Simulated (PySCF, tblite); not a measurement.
# C₃GaN₃: Lewis adducts, NMR shifts, part 3 of 4

tblite 0.8.0 and PySCF 2.14.0. Atoms count from 0. Earlier steps stand in the parts before.

## 17. Relaxing the molecule with GFN2-xTB

This step treats C₈H₅GaN₄, `N#[C][Ga-]([C]#N)([C]#N)[n+]1ccccc1`.

The job: settings as JSON, then the geometry in Å.

```
{"job": {"kind": "relax", "xc": "GFN2-xTB", "basis": "xTB"}, "charge": 0, "multiplicity": 1}
N     -2.141300    -2.171600     0.266900
C     -1.356700    -1.334400     0.145600
Ga     0.015700    -0.003300    -0.001600
C      1.766100    -0.472800    -0.550000
N      2.840200    -0.787600    -0.838300
C     -0.432300     1.834700     0.332800
N     -0.677900     2.954500     0.536600
N     -0.367700     0.114200    -1.988300
C     -0.202400    -0.962500    -2.780900
C     -0.465500    -0.944300    -4.148300
C     -0.906200     0.240400    -4.741400
C     -1.085800     1.352700    -3.919100
C     -0.813900     1.236900    -2.539600
H      0.145500    -1.874300    -2.299900
H     -0.308500    -1.826400    -4.749300
H     -1.109100     0.300700    -5.786200
H     -1.421700     2.318200    -4.323200
H     -0.936200     2.081300    -1.890500
```

Output:

```text
step      E/eV     max force
  0    -881.55040    2.614
  1    -881.45540    6.736
  2    -881.72543    0.854
  3    -881.78144    1.159
  4    -881.84736    2.072
  5    -881.88380    1.948
  6    -881.92015    0.494
  7    -881.93356    0.412
  8    -881.94011    0.903
  9    -881.94698    0.567
 10    -881.95406    0.320
 11    -881.96965    0.323
 12    -881.98063    0.403
 13    -881.98846    0.250
 14    -881.99319    0.192
 15    -881.99693    0.230
 16    -882.00077    0.301
 17    -882.00529    0.257
 18    -882.01046    0.190
 19    -882.01652    0.288
 20    -882.02451    0.555
 21    -882.03413    0.576
 22    -882.04221    0.277
 23    -882.04975    0.295
 24    -882.06145    0.341
 25    -882.06988    0.375
 26    -882.06505    1.160
 27    -882.07513    0.108
 28    -882.07625    0.083
 29    -882.07791    0.135
 30    -882.07843    0.106
 31    -882.07905    0.057
 32    -882.07932    0.038
 33    -882.07984    0.051
 34    -882.08027    0.060
 35    -882.08077    0.064
 36    -882.08123    0.055
 37    -882.08164    0.042
 38    -882.08200    0.053
 39    -882.08237    0.073
 40    -882.08278    0.073
 41    -882.08320    0.056
 42    -882.08354    0.052
 43    -882.08374    0.037
 44    -882.08387    0.037
 45    -882.08397    0.022
 46    -882.08405    0.019
 47    -882.08410    0.018
 48    -882.08415    0.021
 49    -882.08420    0.017
 50    -882.08423    0.011
 51    -882.08425    0.010
```

Step by step: (not every step is listed) (the energy doesn't fall at every step)

```tsv
step	energy from step 0 (eV)	largest force (eV/Å)
0	0.0000	2.6137
1	0.0950	6.7358
2	-0.1750	0.8541
3	-0.2310	1.1594
4	-0.2970	2.0718
5	-0.3334	1.9478
6	-0.3698	0.4942
7	-0.3832	0.4122
8	-0.3897	0.9034
11	-0.4193	0.3232
14	-0.4428	0.1923
17	-0.4549	0.2570
20	-0.4741	0.5554
23	-0.4994	0.2948
26	-0.5147	1.1603
29	-0.5275	0.1355
32	-0.5289	0.0383
35	-0.5304	0.0642
38	-0.5316	0.0529
41	-0.5328	0.0556
44	-0.5335	0.0373
46	-0.5337	0.0189
47	-0.5337	0.0181
48	-0.5338	0.0208
49	-0.5338	0.0173
50	-0.5338	0.0114
51	-0.5339	0.0097
```

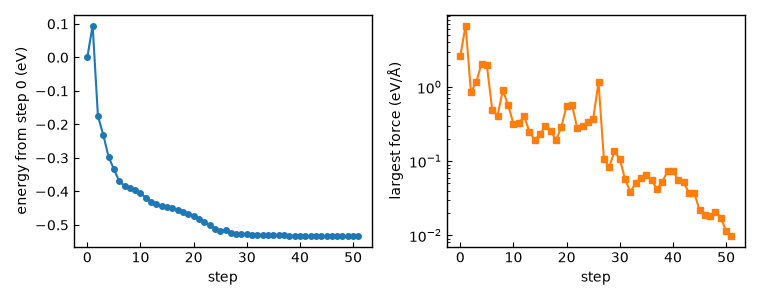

Energy and force, step by step.

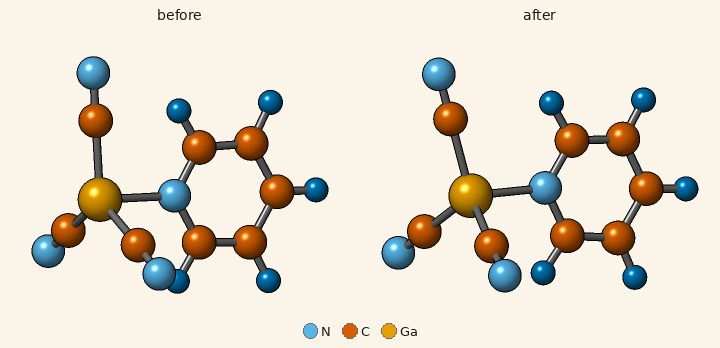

Before and after, at one scale.

Distances of close pairs at the start and the end, largest changes first:

```tsv
bond	before (Å)	after (Å)	change (Å)
Ga2–C3	1.893	1.975	+0.082
C1–Ga2	1.918	1.974	+0.057
Ga2–C5	1.921	1.973	+0.052
C11–C12	1.411	1.383	-0.027
Ga2–N7	2.027	2.050	+0.024
C11–H16	1.099	1.078	-0.021
N7–C8	1.347	1.332	-0.015
C5–N6	1.164	1.149	-0.015
```

The next job starts from the end point, and lists it.

## 18. Harmonic vibrations with GFN2-xTB

The job: settings as JSON, then the geometry in Å.

```
{"job": {"kind": "ir", "xc": "GFN2-xTB", "basis": "xTB"}, "charge": 0, "multiplicity": 1}
N     -1.983971    -2.266952     0.637359
C     -1.262011    -1.420783     0.349708
Ga    -0.023167     0.018442    -0.190535
C      1.863374    -0.559751    -0.280271
N      2.955440    -0.905784    -0.368235
C     -0.361055     1.806696     0.571437
N     -0.554910     2.848800     1.014939
N     -0.465989     0.214561    -2.182964
C     -0.276337    -0.886944    -2.906947
C     -0.501569    -0.916469    -4.269101
C     -0.938622     0.243400    -4.894701
C     -1.134748     1.385921    -4.132950
C     -0.886675     1.329737    -2.773114
H      0.068039    -1.759761    -2.357493
H     -0.337375    -1.824688    -4.826387
H     -1.122033     0.255859    -5.958244
H     -1.472825     2.305637    -4.583057
H     -1.023248     2.188646    -2.124104
```

Output:

```text
mode    cm-1     km/mol
  1      22.2      0.02
  2      35.4      0.02
  3      45.9      0.31
  4      61.5     26.39
  5      66.1      7.26
  6      66.6      7.72
  7     114.0      3.47
  8     130.5      0.90
  9     185.0     13.19
 10     199.3      0.01
 11     224.7      1.69
 12     225.8      1.22
 13     275.2     24.25
 14     282.2      5.70
 15     287.0      6.71
 16     349.8      0.01
 17     359.3     11.20
 18     383.9      4.27
 19     441.3     68.97
 20     444.9     61.64
 21     607.7     11.67
 22     611.4      0.80
 23     682.0     23.66
 24     730.8     16.88
 25     889.1      0.02
 26     908.1      0.25
 27     922.5      0.03
 28     943.3      0.00
 29     990.0     13.64
 30    1078.0     28.33
 31    1091.9     25.40
 32    1101.1      0.22
 33    1161.6      0.04
 34    1194.8      8.70
 35    1271.6      1.90
 36    1306.8      5.53
 37    1409.5     23.24
 38    1436.2      6.00
 39    1561.2      2.34
 40    1585.0     57.06
 41    2304.5     27.92
 42    2305.6     31.55
 43    2306.8      8.17
 44    2995.0      4.85
 45    3027.9      1.15
 46    3097.9      2.56
 47    3112.8      3.74
 48    3115.3      2.13
ZPE 286.799  H(298)-E 329.363  G(298)-E 176.554 kJ/mol  S 512.52 J/(mol K)
```

The strongest bands and the atoms that carry them (share of the mass-weighted mode):

```tsv
cm⁻¹	km/mol	atoms
62	26.4	N6 31 %, N0 22 %, N4 21 %, Ga2 12 %
441	69.0	Ga2 37 %, N4 19 %, N0 16 %, C3 14 %
445	61.6	Ga2 37 %, N6 24 %, C5 18 %
1078	28.3	N7 17 %, C9 17 %, C11 17 %, C10 15 %
1092	25.4	H14 31 %, H16 20 %, H17 11 %
1585	57.1	C8 23 %, C12 21 %, C11 20 %, C9 20 %
2304	27.9	C5 50 %, N6 39 %
2306	31.6	C3 32 %, N4 25 %, C1 24 %, N0 19 %
```

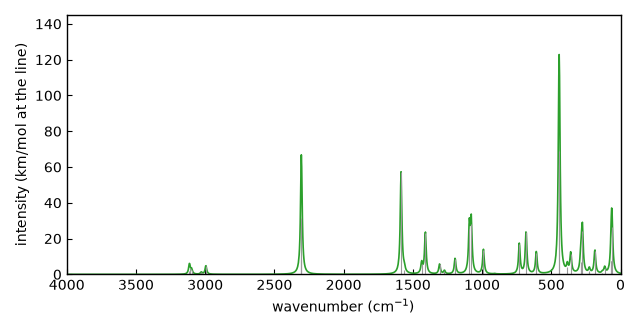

The infrared spectrum from these modes, unscaled. Lines are broadened to a width of 14 cm⁻¹ (Lorentzian).

## 19. Geometry optimisation at PBE0-D3(BJ)/ma-def2-SVP

This step treats C₈H₅GaN₄, `N#[C][Ga-]([C]#N)([C]#N)[n+]1ccccc1`.

Settings changed since step 18:

```diff
@@ -1,2 +1,2 @@
-{"job": {"kind": "ir", "xc": "GFN2-xTB", "basis": "xTB"}, "charge": 0, "multiplicity": 1}
+{"job": {"xc": "PBE0", "basis": "ma-def2-SVP", "d3": "d3bj", "grid": 1, "kind": "geom"}, "charge": 0, "multiplicity": 1}
 N     -1.983971    -2.266952     0.637359
```

Output:

```text
step   0  E = -2450.25640400  max force = 0.036014
step   1  E = -2450.25958290  max force = 0.003016
step   2  E = -2450.25970983  max force = 0.001959
step   3  E = -2450.25980806  max force = 0.002035
step   4  E = -2450.25987965  max force = 0.001475
step   5  E = -2450.25984282  max force = 0.002261
step   6  E = -2450.25991657  max force = 0.000778
step   7  E = -2450.25991979  max force = 0.000805
step   8  E = -2450.25991359  max force = 0.000748
step   9  E = -2450.25991508  max force = 0.000656
step  10  E = -2450.25992110  max force = 0.000292
optimisation converged
```

Wall time 8.8 min (1 thread of Arm Neoverse V2, shared host); peak memory 1.7 GiB.

Relaxation path: (the energy doesn't fall at every step)

```tsv
step	energy from step 0 (eV)	largest force component (eV/Å)
0	0.0000	1.8519
1	-0.0865	0.1551
2	-0.0900	0.1007
3	-0.0926	0.1046
4	-0.0946	0.0758
5	-0.0936	0.1163
6	-0.0956	0.0400
7	-0.0957	0.0414
8	-0.0955	0.0385
9	-0.0955	0.0337
10	-0.0957	0.0150
```

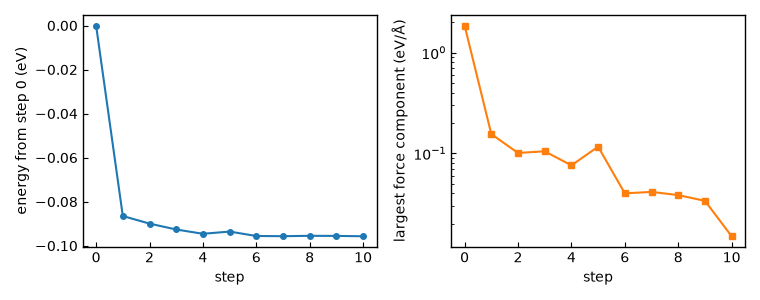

Energy and force, step by step.

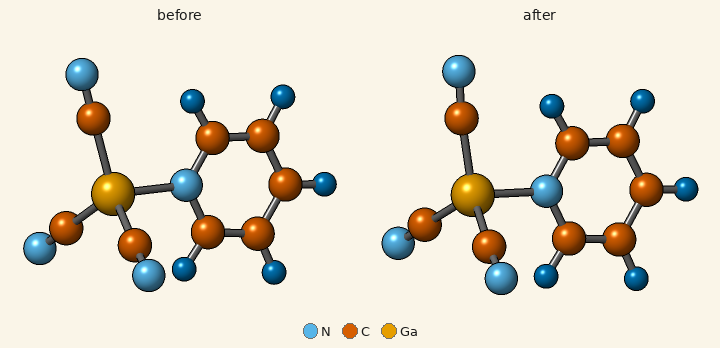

Before and after, at one scale.

Close pairs (by a distance rule), those that changed most:

```tsv
bond	before (Å)	after (Å)	change (Å)
Ga2–C3	1.975	1.946	-0.029
C1–Ga2	1.974	1.946	-0.029
Ga2–C5	1.973	1.946	-0.027
Ga2–N7	2.050	2.032	-0.018
C10–H15	1.079	1.093	+0.013
C9–H14	1.078	1.091	+0.013
C11–H16	1.078	1.091	+0.012
N0–C1	1.149	1.160	+0.011
```

The final coordinates are the input of the step that follows.

```tsv
at the end point	value
point group (found at 0.08 Å tolerance)	C1
rotational constants (GHz, main isotopes)	0.831, 0.490, 0.446
dipole moment (D)	10.32
```

## 20. Single point (C8H5GaN4): wB97X-D3(BJ)/ma-def2-SVP

Geometry: PBE0-D3(BJ)/ma-def2-SVP.

The job: settings as JSON, then the geometry in Å.

```
{"job": {"kind": "sp", "xc": "wB97X", "basis": "ma-def2-SVP", "d3": "d3bj", "grid": 2}, "charge": 0, "multiplicity": 1}
N     -2.122522    -2.110394     0.691969
C     -1.351197    -1.290213     0.411351
Ga    -0.066334     0.052713    -0.164017
C      1.780407    -0.560927    -0.133413
N      2.871282    -0.952780    -0.186837
C     -0.413007     1.886678     0.385931
N     -0.649606     3.001251     0.605616
N     -0.421193     0.154565    -2.162572
C     -0.207082    -0.945453    -2.900739
C     -0.426081    -0.957758    -4.269837
C     -0.880480     0.207472    -4.885034
C     -1.099708     1.343698    -4.110106
C     -0.857770     1.281056    -2.744579
H      0.151690    -1.831999    -2.371361
H     -0.240189    -1.869744    -4.838572
H     -1.061787     0.228992    -5.962207
H     -1.454219     2.276411    -4.550646
H     -1.010135     2.143153    -2.089570
```

Output:

```text
coarse grid: 81696 points
cycle   1  E = -2451.0935193775  dE =  1.651e+00  |g| = 8.785e-01  |ddm| = 7.524e+00
cycle   2  E = -2450.9368688341  dE =  1.567e-01  |g| = 1.321e+00  |ddm| = 3.690e+00
cycle   3  E = -2451.2826212587  dE = -3.458e-01  |g| = 1.179e-01  |ddm| = 1.383e+00
cycle   4  E = -2451.2846703232  dE = -2.049e-03  |g| = 8.216e-02  |ddm| = 3.527e-01
cycle   5  E = -2451.2857380940  dE = -1.068e-03  |g| = 9.928e-03  |ddm| = 1.548e-01
cycle   6  E = -2451.2857661104  dE = -2.802e-05  |g| = 3.286e-03  |ddm| = 3.852e-02
cycle   7  E = -2451.2857693233  dE = -3.213e-06  |g| = 7.439e-04  |ddm| = 1.348e-02
final grid: 173784 points
cycle   8  E = -2451.2856828931  dE = -1.669e-07  |g| = 7.206e-04  |ddm| = 4.247e-03
cycle   9  E = -2451.2856828471  dE =  4.602e-08  |g| = 9.529e-04  |ddm| = 2.262e-03
cycle  10  E = -2451.2856830174  dE = -1.703e-07  |g| = 1.148e-04  |ddm| = 9.714e-04
cycle  11  E = -2451.2856830222  dE = -4.748e-09  |g| = 6.983e-05  |ddm| = 2.307e-04
converged SCF energy = -2451.2856830222
```

Run time: 36 s. Hardware: 1 thread of Arm Neoverse V2, shared host; peak memory 1.7 GiB.

## 21. Single point (C5H5N): wB97X-D3(BJ)/ma-def2-SVP

Geometry: PBE0-D3(BJ)/ma-def2-SVP.

The job: settings as JSON, then the geometry in Å.

```
{"job": {"kind": "sp", "xc": "wB97X", "basis": "ma-def2-SVP", "d3": "d3bj", "grid": 2}, "charge": 0, "multiplicity": 1}
N     -1.575097    -0.277101    -0.003230
C     -0.700341    -1.280400     0.004951
C      0.683027    -1.095385     0.004085
C      1.176208     0.207277    -0.005810
C      0.267726     1.263186    -0.014406
C     -1.095650     0.964622    -0.012677
H     -1.121415    -2.292274     0.012693
H      1.353770    -1.957162     0.011106
H      2.252755     0.396779    -0.006788
H      0.604063     2.302161    -0.022385
H     -1.836704     1.772124    -0.019367
```

Output:

```text
coarse grid: 9592 points
cycle   1  E = -248.1646787846  dE =  1.234e+00  |g| = 3.105e-01  |ddm| = 4.784e+00
cycle   2  E = -248.1817137132  dE = -1.703e-02  |g| = 2.531e-01  |ddm| = 1.084e+00
cycle   3  E = -248.1941962076  dE = -1.248e-02  |g| = 5.308e-02  |ddm| = 4.810e-01
cycle   4  E = -248.1949072705  dE = -7.111e-04  |g| = 1.903e-02  |ddm| = 1.167e-01
cycle   5  E = -248.1950031530  dE = -9.588e-05  |g| = 5.750e-03  |ddm| = 4.438e-02
cycle   6  E = -248.1950137757  dE = -1.062e-05  |g| = 1.319e-03  |ddm| = 1.589e-02
cycle   7  E = -248.1950146442  dE = -8.686e-07  |g| = 6.276e-04  |ddm| = 5.768e-03
final grid: 93896 points
cycle   8  E = -248.2187009960  dE = -1.139e-05  |g| = 1.541e-03  |ddm| = 3.861e-02
cycle   9  E = -248.2187014717  dE = -4.758e-07  |g| = 1.013e-03  |ddm| = 5.407e-03
cycle  10  E = -248.2187017019  dE = -2.302e-07  |g| = 1.873e-04  |ddm| = 1.302e-03
cycle  11  E = -248.2187017096  dE = -7.722e-09  |g| = 1.404e-04  |ddm| = 6.480e-04
cycle  12  E = -248.2187017142  dE = -4.526e-09  |g| = 1.302e-05  |ddm| = 2.263e-04
converged SCF energy = -248.2187017142
```

It took 3.5 s on 1 thread of Arm Neoverse V2, shared host; peak memory 0.69 GiB.

## 22. Lewis adducts: wB97X-D3(BJ)/ma-def2-SVP

This step combines the energies above: geometries from PBE0-D3(BJ)/ma-def2-SVP, zero-point and thermal terms from GFN2-xTB.

The job: settings as JSON, then the geometry in Å.

```
{"job": {"kind": "la", "atoms": [2], "partners": ["H-", "F-", "NH3", "pyridine"], "geom": {"xc": "PBE0", "basis": "ma-def2-SVP", "d3": "d3bj", "grid": 1}, "level": {"xc": "wB97X", "basis": "ma-def2-SVP", "d3": "d3bj"}}, "charge": 0, "multiplicity": 1}
N     -2.157546    -2.165481     0.272215
C     -1.345991    -1.343099     0.168635
Ga    -0.001787     0.004267    -0.004820
C      1.768615    -0.487387    -0.529365
N      2.843420    -0.783721    -0.849652
C     -0.421287     1.836396     0.341627
N     -0.678344     2.948689     0.547581
```

Output (the driver's rows laid out field by field):

```text
Lewis adducts, wB97X-D3(BJ)/ma-def2-SVP // PBE0-D3(BJ)/ma-def2-SVP

row 1
  formula                 C3FGaN3
  charge                  -1
  multiplicity            1
  smiles                  N#[C][Ga-]([F])([C]#N)[C]#N
  kept                    yes
  pieces                  1
  point_group             C3v
  partner                 F-
  start_atom              2
  bound_to                2 Ga 1.797
  nearest                 2 Ga 1.797
  parent_bonds_kept       yes
  electronic              520.7
  enthalpy                518.05
  free_energy             483.67
  partner_charge          -0.587

row 2
  formula                 C3H3GaN4
  charge                  0
  multiplicity            1
  smiles                  N#[C][Ga-]([NH3+])([C]#N)[C]#N
  kept                    yes
  pieces                  1
  point_group             C3v
  partner                 NH3
  start_atom              2
  bound_to                2 Ga 2.068
  nearest                 2 Ga 2.068
  parent_bonds_kept       yes
  electronic              188.98
  enthalpy                184.97
  free_energy             145.39
  partner_charge          0.328

row 3
  formula                 C8H5GaN4
  charge                  0
  multiplicity            1
  smiles                  N#[C][Ga-]([C]#N)([C]#N)[n+]1ccccc1
  kept                    yes
  pieces                  1
  point_group             C1
  partner                 pyridine
  start_atom              2
  bound_to                2 Ga 2.032
  nearest                 2 Ga 2.032
  parent_bonds_kept       yes
  electronic              215.87
  enthalpy                210.04
  free_energy             163.59
  partner_charge          0.372
```

Run time: 13 min. Hardware: 1 thread of Arm Neoverse V2, shared host; peak memory 0.69 GiB.

Some single points behind these values are not shown above.

Energy given off on binding (kJ/mol, gas phase, 298 K for the thermal columns):

```tsv
partner	nearest atom	electronic	enthalpy	free energy
F-	Ga2, 1.80 Å	520.7	518.0	483.7
NH3	Ga2, 2.07 Å	189.0	185.0	145.4
pyridine	Ga2, 2.03 Å	215.9	210.0	163.6
```

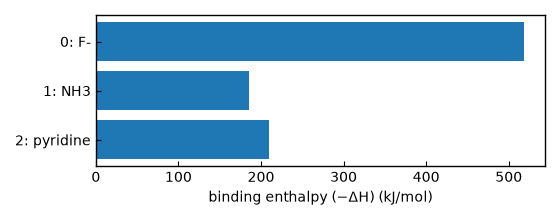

Energy given off on binding, as enthalpies.

## 23. NMR shifts: GIAO PBE0/pcSseg-1

The job: settings as JSON, then the geometry in Å.

```
{"job": {"kind": "nmr", "xc": "PBE0", "basis": "pcSseg-1", "pop": false}, "charge": 0, "multiplicity": 1}
N     -2.157546    -2.165481     0.272215
C     -1.345991    -1.343099     0.168635
Ga    -0.001787     0.004267    -0.004820
C      1.768615    -0.487387    -0.529365
N      2.843420    -0.783721    -0.849652
C     -0.421287     1.836396     0.341627
N     -0.678344     2.948689     0.547581
```

With the program's defaults for keys left out, this is: GIAO PBE0/pcSseg-1 NMR shielding, non-relativistic, gas phase.

Output:

```text
coarse grid: 38320 points
cycle   1  E = -2202.3794193422  dE =  3.141e-01  |g| = 1.222e+00  |ddm| = 3.075e+00
cycle   2  E = -2201.6335113903  dE =  7.459e-01  |g| = 2.227e+00  |ddm| = 2.017e+00
cycle   3  E = -2202.4951733467  dE = -8.617e-01  |g| = 6.263e-01  |ddm| = 1.556e+00
cycle   4  E = -2202.5729070374  dE = -7.773e-02  |g| = 9.209e-02  |ddm| = 3.269e-01
cycle   5  E = -2202.5743035712  dE = -1.397e-03  |g| = 6.914e-03  |ddm| = 5.018e-02
cycle   6  E = -2202.5743139961  dE = -1.042e-05  |g| = 2.139e-03  |ddm| = 7.066e-03
cycle   7  E = -2202.5743150544  dE = -1.058e-06  |g| = 3.634e-04  |ddm| = 1.808e-03
final grid: 79896 points
cycle   8  E = -2202.5743019845  dE =  1.220e-07  |g| = 8.409e-04  |ddm| = 6.833e-04
cycle   9  E = -2202.5743010752  dE =  9.093e-07  |g| = 2.204e-03  |ddm| = 1.482e-03
cycle  10  E = -2202.5743021388  dE = -1.064e-06  |g| = 9.152e-05  |ddm| = 1.075e-03
cycle  11  E = -2202.5743021400  dE = -1.199e-09  |g| = 3.584e-05  |ddm| = 5.594e-05
cycle  12  E = -2202.5743021403  dE = -2.947e-10  |g| = 3.662e-06  |ddm| = 1.907e-05
converged SCF energy = -2202.5743021403

GIAO shielding tensors (ppm)
atom      isotropic    diamagn.    paramagn.     s11        s22        s33       span
  0 N     -123.816     334.426    -458.242   -344.372   -325.057    297.982    642.354
  1 C       61.300     262.421    -201.121    -54.685    -48.986    287.572    342.257
  2 Ga    1513.469    2635.280   -1121.811   1440.386   1549.640   1550.382    109.996
  3 C       61.230     262.432    -201.202    -54.787    -49.096    287.573    342.361
  4 N     -123.779     334.435    -458.214   -344.306   -324.844    297.813    642.119
  5 C       61.364     262.407    -201.043    -54.594    -48.890    287.575    342.168
  6 N     -123.862     334.415    -458.276   -344.451   -325.259    298.126    642.577
```

Wall time 8.2 s (1 thread of Arm Neoverse V2, shared host); peak memory 0.8 GiB.

No reference compound was run at this level, so shieldings alone are listed. Atoms listed in one row are averaged.

```tsv
atoms	environment	σ (ppm)
C1, C3, C5	nitrile carbon	61.3
N0, N4, N6	nitrile nitrogen	-123.8
Ga2	Ga bonded to 3 C	1513
```

## 24. NMR shifts (C₃FGaN₃−): GIAO PBE0/pcSseg-1

The job: settings as JSON, then the geometry in Å.

```
{"job": {"kind": "nmr", "xc": "PBE0", "basis": "pcSseg-1", "pop": false}, "charge": -1, "multiplicity": 1}
N     -2.040159    -2.145062     0.492331
C     -1.339949    -1.316269     0.076732
Ga    -0.137186     0.093206    -0.619640
C      1.741174    -0.527718    -0.572231
N      2.846176    -0.885691    -0.545629
C     -0.341789     1.743201     0.453947
N     -0.469942     2.709602     1.086002
F     -0.583688     0.455345    -2.322708
```

Method: GIAO PBE0/pcSseg-1 NMR shielding, non-relativistic, gas phase.

Output:

```text
coarse grid: 43616 points
cycle   1  E = -2302.3084017028  dE =  4.083e-02  |g| = 1.284e+00  |ddm| = 3.164e+00
cycle   2  E = -2301.6881401779  dE =  6.203e-01  |g| = 2.264e+00  |ddm| = 1.953e+00
cycle   3  E = -2302.4654187651  dE = -7.773e-01  |g| = 4.851e-01  |ddm| = 1.462e+00
cycle   4  E = -2302.5090130332  dE = -4.359e-02  |g| = 1.481e-01  |ddm| = 3.035e-01
cycle   5  E = -2302.5125558264  dE = -3.543e-03  |g| = 6.449e-02  |ddm| = 1.058e-01
cycle   6  E = -2302.5131894839  dE = -6.337e-04  |g| = 7.484e-03  |ddm| = 4.152e-02
cycle   7  E = -2302.5131991460  dE = -9.662e-06  |g| = 1.622e-03  |ddm| = 5.897e-03
final grid: 91496 points
cycle   8  E = -2302.5131833565  dE =  2.750e-07  |g| = 2.236e-03  |ddm| = 2.676e-03
cycle   9  E = -2302.5131812561  dE =  2.100e-06  |g| = 4.133e-03  |ddm| = 3.532e-03
cycle  10  E = -2302.5131840735  dE = -2.817e-06  |g| = 8.087e-04  |ddm| = 2.351e-03
cycle  11  E = -2302.5131842099  dE = -1.364e-07  |g| = 1.657e-04  |ddm| = 4.851e-04
cycle  12  E = -2302.5131842151  dE = -5.160e-09  |g| = 1.176e-05  |ddm| = 1.061e-04
cycle  13  E = -2302.5131842151  dE = -1.910e-11  |g| = 3.857e-06  |ddm| = 8.255e-06
converged SCF energy = -2302.5131842151

GIAO shielding tensors (ppm)
atom      isotropic    diamagn.    paramagn.     s11        s22        s33       span
  0 N      -79.932     339.012    -418.944   -283.710   -277.027    320.941    604.651
  1 C       50.701     261.637    -210.936    -69.259    -67.389    288.753    358.013
  2 Ga    1613.489    2635.721   -1022.233   1581.146   1582.019   1677.300     96.154
  3 C       50.740     261.589    -210.849    -69.246    -67.297    288.763    358.009
  4 N      -79.969     338.987    -418.956   -283.962   -276.930    320.987    604.949
  5 C       50.698     261.668    -210.970    -69.302    -67.367    288.762    358.065
  6 N      -79.874     339.053    -418.926   -283.768   -276.780    320.926    604.693
  7 F      396.853     475.465     -78.612    396.288    396.476    397.796      1.508
```

It took 12 s on 1 thread of Arm Neoverse V2, shared host; peak memory 0.95 GiB.

No reference compound was run at this level, so shieldings alone are listed. Atoms listed in one row are averaged.

```tsv
atoms	environment	σ (ppm)
C1, C3, C5	nitrile carbon	50.7
N0, N4, N6	nitrile nitrogen	-79.9
Ga2	Ga bonded to 3 C, F	1613
F7	fluorine bonded to Ga	396.9
```

(Part 3 of 4 ends here.)
